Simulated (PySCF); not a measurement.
```xyz
7
charge 0, multiplicity 1
C     0.7245   -0.0690   -0.0409
C    -0.7541   -0.0454   -0.0748
S    -0.0220    1.1320    1.0854
H     1.2190   -0.9227    0.4346
H     1.2710    0.3525   -0.8912
H    -1.2460    0.3928   -0.9496
H    -1.2981   -0.8817    0.3769
```

What structure does this define?

The molecule is C2H4S. As SMILES it reads `C1CS1`. Independent rings (smallest set): 1 of 3 members. Among its groups: thioether. This geometry has C2v symmetry.

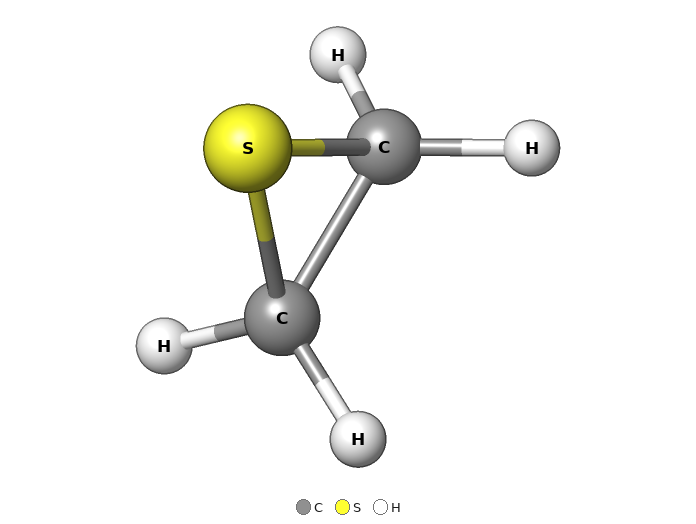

Simulated data, not a measurement (program: PySCF).

The PySCF run behind this (7 atoms in its input) took 3.7 min of wall time on one thread (processor not recorded).
